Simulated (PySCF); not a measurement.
# C2H14N2OSi2, a complex of two parts: NMR shifts, part 2 of 2

PySCF 2.14.0. Atoms count from 0, parts from 1. The steps go on from the part before.

## Step 5: Shielding tensors: 700 fs

What the job is given:

```
{"job": {"kind": "nmr", "xc": "PBE0", "basis": "pcSseg-1", "pop": false}, "charge": 0, "multiplicity": 1, "parts": [{"atoms": "0-17", "charge": 0, "multiplicity": 1}, {"atoms": "18-20", "charge": 0, "multiplicity": 1}]}
C     -1.212563    -0.628511    -1.554359
Si    -0.258590     0.667632    -0.576735
C     -0.837181     2.315726    -1.392634
N     -1.186287     0.453057     0.863187
Si     1.979977     0.073669    -0.609587
N      1.838056    -1.634250    -0.807699
H     -0.968703    -0.500494    -2.551422
H     -0.991355    -1.657707    -1.306688
H     -2.241734    -0.422561    -1.399861
H     -0.660638     3.309268    -0.887834
H     -1.934925     2.247947    -1.534907
H     -0.496368     2.425060    -2.449270
H     -2.157945     0.717920     0.781187
H     -0.813178     0.813623     1.750389
H      2.744018     0.370639    -1.769281
H      2.624809     0.538131     0.596293
H      1.989714    -2.369715    -0.123456
H      2.095813    -1.993130    -1.715587
O      0.065261    -1.938006     1.950973
H     -0.447523    -1.362735     1.428940
H      0.898844    -2.006322     1.505947
```

Level: GIAO PBE0/pcSseg-1 NMR shielding, non-relativistic, gas phase.

Output:

```text
coarse grid: 17312 points
cycle   1  E = -847.5548150968  dE =  3.977e-01  |g| = 9.507e-01  |ddm| = 3.894e+00
cycle   2  E = -847.4257234180  dE =  1.291e-01  |g| = 1.243e+00  |ddm| = 1.859e+00
cycle   3  E = -847.7395057113  dE = -3.138e-01  |g| = 6.637e-02  |ddm| = 1.193e+00
cycle   4  E = -847.7402359774  dE = -7.303e-04  |g| = 3.497e-02  |ddm| = 9.120e-02
cycle   5  E = -847.7405237784  dE = -2.878e-04  |g| = 6.882e-03  |ddm| = 3.596e-02
cycle   6  E = -847.7405342700  dE = -1.049e-05  |g| = 2.137e-03  |ddm| = 9.029e-03
cycle   7  E = -847.7405351722  dE = -9.022e-07  |g| = 5.632e-04  |ddm| = 2.404e-03
final grid: 154672 points
cycle   8  E = -847.7833763262  dE = -3.893e-05  |g| = 1.038e-02  |ddm| = 2.895e-02
cycle   9  E = -847.7833579734  dE =  1.835e-05  |g| = 1.397e-02  |ddm| = 1.903e-02
cycle  10  E = -847.7833997103  dE = -4.174e-05  |g| = 9.420e-04  |ddm| = 1.143e-02
cycle  11  E = -847.7833998946  dE = -1.843e-07  |g| = 2.831e-04  |ddm| = 1.079e-03
cycle  12  E = -847.7833999132  dE = -1.856e-08  |g| = 5.699e-05  |ddm| = 3.061e-04
cycle  13  E = -847.7833999140  dE = -8.015e-10  |g| = 1.498e-05  |ddm| = 8.120e-05
converged SCF energy = -847.7833999140

GIAO shielding tensors (ppm)
atom      isotropic    diamagn.    paramagn.     s11        s22        s33       span
  0 C      182.519     255.458     -72.939    176.127    179.678    191.753     15.626
  1 Si     356.887     881.887    -524.999    329.572    358.862    382.228     52.657
  2 C      176.916     252.142     -75.225    165.850    174.652    190.248     24.398
  3 N      236.183     320.494     -84.311    209.805    234.598    264.146     54.342
  4 Si     403.486     881.169    -477.683    331.719    403.253    475.486    143.766
  5 N      275.708     317.473     -41.765    232.893    256.039    338.192    105.299
  6 H       33.454      34.334      -0.880     29.578     30.244     40.541     10.963
  7 H       30.688      33.578      -2.890     26.312     29.389     36.363     10.051
  8 H       32.586      34.131      -1.545     28.940     30.856     37.962      9.022
  9 H       30.424      29.183       1.240     26.589     27.290     37.392     10.803
 10 H       31.067      30.920       0.148     27.146     29.782     36.274      9.128
 11 H       31.025      29.768       1.257     26.881     28.364     37.830     10.949
 12 H       31.389      33.619      -2.230     24.506     28.695     40.967     16.461
 13 H       30.947      33.141      -2.195     24.475     26.784     41.581     17.106
 14 H       27.148      30.656      -3.508     22.403     26.379     32.661     10.258
 15 H       26.798      30.026      -3.227     22.950     25.715     31.731      8.781
 16 H       32.063      31.574       0.490     24.120     28.739     43.331     19.211
 17 H       31.880      30.459       1.422     23.696     27.829     44.116     20.420
 18 O      325.973     389.474     -63.502    291.644    326.631    359.643     67.999
 19 H       29.158      35.764      -6.606     17.239     21.006     49.231     31.992
 20 H       32.391      36.198      -3.807     22.779     29.379     45.015     22.237
```

It took 50 s on 1 thread of Arm Neoverse N1, shared host; peak memory 0.96 GiB.

In short: δ C2 10.0, C0 4.4, Si1 -7.7, Si4 -54.3, H15 4.92, H14 4.57 ppm.

## Step 6: NMR shieldings: 850 fs

What the job is given:

```
{"job": {"kind": "nmr", "xc": "PBE0", "basis": "pcSseg-1", "pop": false}, "charge": 0, "multiplicity": 1, "parts": [{"atoms": "0-17", "charge": 0, "multiplicity": 1}, {"atoms": "18-20", "charge": 0, "multiplicity": 1}]}
C     -1.768776    -0.736826    -1.332900
Si    -0.567104     0.527721    -0.652296
C     -0.860445     2.155120    -1.476445
N     -1.176188     0.678502     1.034402
Si     1.733127     0.104708    -0.429757
N      2.352077    -1.454768    -0.680268
H     -1.438941    -0.965495    -2.401651
H     -1.769776    -1.698323    -0.881949
H     -2.820918    -0.394923    -1.274519
H     -0.340416     2.809637    -0.791022
H     -1.874308     2.484231    -1.440050
H     -0.393323     2.388241    -2.403142
H     -2.121307     0.378601     1.154353
H     -1.020549     1.530694     1.517450
H      2.180005     1.070571    -1.382885
H      2.294186     0.370507     0.918196
H      3.320019    -1.614105    -0.998372
H      1.770214    -2.139954    -1.106296
O     -0.315366    -1.982390     2.271681
H     -0.602980    -1.089977     2.204593
H      0.222443    -2.099654     1.516141
```

Level: GIAO PBE0/pcSseg-1 NMR shielding, non-relativistic, gas phase.

Output:

```text
coarse grid: 17312 points
cycle   1  E = -847.5674753884  dE =  3.809e-01  |g| = 9.456e-01  |ddm| = 3.893e+00
cycle   2  E = -847.4529638826  dE =  1.145e-01  |g| = 1.217e+00  |ddm| = 1.784e+00
cycle   3  E = -847.7469296728  dE = -2.940e-01  |g| = 7.046e-02  |ddm| = 1.126e+00
cycle   4  E = -847.7478304201  dE = -9.007e-04  |g| = 3.293e-02  |ddm| = 9.642e-02
cycle   5  E = -847.7480811486  dE = -2.507e-04  |g| = 6.838e-03  |ddm| = 3.495e-02
cycle   6  E = -847.7480912001  dE = -1.005e-05  |g| = 2.156e-03  |ddm| = 9.242e-03
cycle   7  E = -847.7480921014  dE = -9.013e-07  |g| = 5.132e-04  |ddm| = 2.229e-03
final grid: 154672 points
cycle   8  E = -847.7908347169  dE = -3.311e-05  |g| = 1.000e-02  |ddm| = 2.440e-02
cycle   9  E = -847.7908198003  dE =  1.492e-05  |g| = 1.310e-02  |ddm| = 1.864e-02
cycle  10  E = -847.7908564255  dE = -3.663e-05  |g| = 8.596e-04  |ddm| = 1.088e-02
cycle  11  E = -847.7908565792  dE = -1.537e-07  |g| = 2.478e-04  |ddm| = 1.032e-03
cycle  12  E = -847.7908565936  dE = -1.440e-08  |g| = 5.372e-05  |ddm| = 2.757e-04
cycle  13  E = -847.7908565942  dE = -6.546e-10  |g| = 1.590e-05  |ddm| = 7.893e-05
converged SCF energy = -847.7908565942

GIAO shielding tensors (ppm)
atom      isotropic    diamagn.    paramagn.     s11        s22        s33       span
  0 C      184.484     256.106     -71.622    177.952    183.877    191.624     13.672
  1 Si     350.995     882.377    -531.382    322.521    357.578    372.887     50.366
  2 C      186.310     256.644     -70.335    172.231    189.218    197.480     25.249
  3 N      241.434     320.333     -78.900    211.786    251.101    261.414     49.628
  4 Si     400.320     881.285    -480.964    342.761    377.210    480.990    138.230
  5 N      281.218     317.456     -36.237    239.859    269.816    333.980     94.121
  6 H       30.330      29.943       0.387     26.462     27.307     37.220     10.758
  7 H       31.695      34.460      -2.766     27.238     29.487     38.359     11.120
  8 H       30.758      30.639       0.120     26.953     28.152     37.170     10.217
  9 H       32.111      33.391      -1.280     28.109     30.599     37.626      9.517
 10 H       32.061      31.380       0.680     27.767     29.520     38.895     11.128
 11 H       32.030      31.589       0.441     27.442     28.457     40.191     12.749
 12 H       32.070      34.483      -2.413     26.048     28.782     41.380     15.332
 13 H       32.534      34.610      -2.077     25.731     28.225     43.645     17.914
 14 H       27.075      31.452      -4.377     23.148     27.179     30.899      7.752
 15 H       26.150      30.605      -4.455     22.602     25.175     30.673      8.072
 16 H       31.183      27.967       3.215     22.850     26.828     43.870     21.020
 17 H       32.563      33.799      -1.236     23.830     30.408     43.451     19.622
 18 O      330.675     389.600     -58.926    297.138    337.498    357.388     60.250
 19 H       29.617      35.450      -5.833     18.306     23.401     47.143     28.837
 20 H       32.232      36.920      -4.688     23.283     28.268     45.146     21.863
```

It took 50 s on 1 thread of Arm Neoverse N1, shared host; peak memory 0.96 GiB.

In short: δ C0 2.4, C2 0.6, Si1 -1.8, Si4 -51.2, H15 5.57, H14 4.64 ppm.

## Step 7: Shielding tensors: 1000 fs

What the job is given:

```
{"job": {"kind": "nmr", "xc": "PBE0", "basis": "pcSseg-1", "pop": false}, "charge": 0, "multiplicity": 1, "parts": [{"atoms": "0-17", "charge": 0, "multiplicity": 1}, {"atoms": "18-20", "charge": 0, "multiplicity": 1}]}
C     -1.336124    -1.137410    -1.737153
Si    -0.601234     0.334921    -0.759586
C     -1.051682     1.871804    -1.860245
N     -1.313746     0.501269     0.831154
Si     1.641137     0.181615    -0.016529
N      1.959276    -1.407901    -0.675309
H     -0.679488    -1.338659    -2.578312
H     -1.360449    -2.045417    -1.117861
H     -2.307035    -0.942003    -2.134796
H     -0.728848     2.873416    -1.543274
H     -2.117194     1.955171    -1.982704
H     -0.680722     1.646122    -2.879175
H     -2.299252     0.437501     1.062861
H     -0.679472     0.971098     1.532637
H      2.555462     1.199188    -0.429041
H      1.810936    -0.028774     1.502545
H      2.814704    -1.769591    -0.313166
H      1.922566    -1.757620    -1.650379
O     -0.089045    -2.317003     1.842990
H     -0.634834    -1.504390     1.780887
H     -0.123461    -2.556232     0.906196
```

With the program's defaults for keys left out, this is: GIAO PBE0/pcSseg-1 NMR shielding, non-relativistic, gas phase.

Output:

```text
coarse grid: 17312 points
cycle   1  E = -847.5771542459  dE =  1.511e-01  |g| = 9.221e-01  |ddm| = 3.847e+00
cycle   2  E = -847.4444893072  dE =  1.327e-01  |g| = 1.236e+00  |ddm| = 1.753e+00
cycle   3  E = -847.7508731077  dE = -3.064e-01  |g| = 8.050e-02  |ddm| = 1.119e+00
cycle   4  E = -847.7520234928  dE = -1.150e-03  |g| = 3.496e-02  |ddm| = 9.148e-02
cycle   5  E = -847.7523044888  dE = -2.810e-04  |g| = 6.442e-03  |ddm| = 3.227e-02
cycle   6  E = -847.7523138280  dE = -9.339e-06  |g| = 2.165e-03  |ddm| = 8.624e-03
final grid: 154672 points
cycle   7  E = -847.7945785000  dE = -3.606e-05  |g| = 9.480e-03  |ddm| = 2.331e-02
cycle   8  E = -847.7945627730  dE =  1.573e-05  |g| = 1.284e-02  |ddm| = 1.694e-02
cycle   9  E = -847.7945983166  dE = -3.554e-05  |g| = 9.502e-04  |ddm| = 9.977e-03
cycle  10  E = -847.7945985056  dE = -1.890e-07  |g| = 2.706e-04  |ddm| = 1.047e-03
cycle  11  E = -847.7945985227  dE = -1.710e-08  |g| = 4.519e-05  |ddm| = 2.795e-04
cycle  12  E = -847.7945985231  dE = -4.318e-10  |g| = 1.663e-05  |ddm| = 6.840e-05
converged SCF energy = -847.7945985231

GIAO shielding tensors (ppm)
atom      isotropic    diamagn.    paramagn.     s11        s22        s33       span
  0 C      185.219     257.124     -71.905    175.480    184.212    195.966     20.486
  1 Si     350.754     881.904    -531.151    311.442    348.001    392.818     81.376
  2 C      178.421     253.248     -74.827    168.193    174.701    192.371     24.178
  3 N      225.554     323.524     -97.969    189.767    238.957    247.939     58.172
  4 Si     388.671     881.551    -492.880    336.252    380.701    449.061    112.810
  5 N      265.929     314.863     -48.934    223.825    260.477    313.486     89.661
  6 H       31.685      32.945      -1.260     27.848     29.469     37.736      9.888
  7 H       31.213      33.245      -2.031     26.363     29.503     37.775     11.412
  8 H       31.538      31.944      -0.406     27.293     29.283     38.039     10.746
  9 H       31.033      30.824       0.208     26.902     28.143     38.053     11.150
 10 H       31.679      31.101       0.578     27.930     29.826     37.280      9.350
 11 H       31.401      30.488       0.913     27.325     29.569     37.308      9.983
 12 H       30.378      32.562      -2.184     24.041     26.017     41.076     17.035
 13 H       29.530      33.011      -3.481     22.865     27.487     38.239     15.375
 14 H       26.956      31.020      -4.064     23.376     24.986     32.506      9.129
 15 H       25.781      30.620      -4.839     23.342     25.077     28.924      5.582
 16 H       32.279      30.396       1.883     23.374     28.251     45.211     21.837
 17 H       31.100      31.272      -0.172     23.860     28.637     40.803     16.943
 18 O      300.530     392.410     -91.880    279.821    300.836    320.933     41.112
 19 H       28.954      34.666      -5.713     19.328     24.177     43.356     24.028
 20 H       30.812      34.657      -3.845     23.514     27.481     41.440     17.926
```

It took 50 s on 1 thread of Arm Neoverse N1, shared host; peak memory 0.96 GiB.

In short: δ C2 8.5, C0 1.7, Si1 -1.6, Si4 -39.5, H15 5.94, H14 4.76 ppm.

## Step 8: Run by run: NMR shifts

Shifts (ppm) of some atoms, chosen among heavy atoms and hydrogens apart, with basis size and wall time:

```
  frame    C2    H19     H6    Si4    N3     N5   O18  functions  time
 250 fs   4.0   3.61   0.35  -44.0  25.1    4.4  20.8        203  82 s
 400 fs   7.3  -0.61   0.88  -57.8  15.9   -7.3  12.1        203  49 s
 550 fs   5.0   6.72   0.77  -55.3  48.6  -13.8  29.5        203  50 s
 700 fs  10.0   2.56  -1.74  -54.3  31.5   -8.0  10.1        203  50 s
 850 fs   0.6   2.10   1.39  -51.2  26.3  -13.5   5.4        203  50 s
1000 fs   8.5   2.76   0.03  -39.5  42.2    1.8  35.5        203  50 s
```

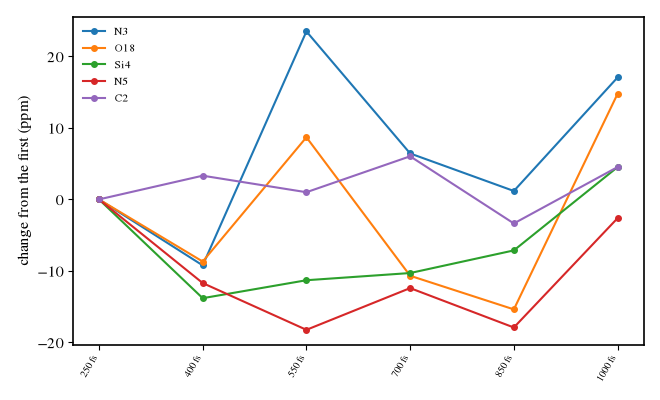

How five of the tabulated atoms move from run to run.

## Step 9: Outcome

The summary covers parts 1 to 2.

| quantity | value |
| --- | --- |
| ¹³C shifts against TMS (PBE0/pcSseg-1, 250 fs) | 4.0, -2.5 ppm |
| ¹H shifts against TMS (PBE0/pcSseg-1, 250 fs) | 5.91, 5.89, 3.61, 1.89, 1.44, 0.92, 0.73, 0.37, 0.35, 0.34, 0.24, 0.19, 0.05, -1.25 ppm |
| ²⁹Si shifts against TMS (PBE0/pcSseg-1, 250 fs) | -3.5, -44.0 ppm |
| ¹⁵N shifts against NH3 (PBE0/pcSseg-1, 250 fs) | 25.1, 4.4 ppm |
| ¹⁷O shifts against H2O (PBE0/pcSseg-1, 250 fs) | 20.8 ppm |
| range of the shift of N3 | 15.9 to 48.6 ppm |

What this shows: Shifts at one fixed geometry are not the observed spectrum, which averages over the motion. In the first frame run (250 fs): The widest tensor belongs to Si4: span 151 ppm, with a paramagnetic part of -486 ppm. Across the 6 runs the shift of N3 moves most, between 15.9 (400 fs) and 48.6 ppm (550 fs).
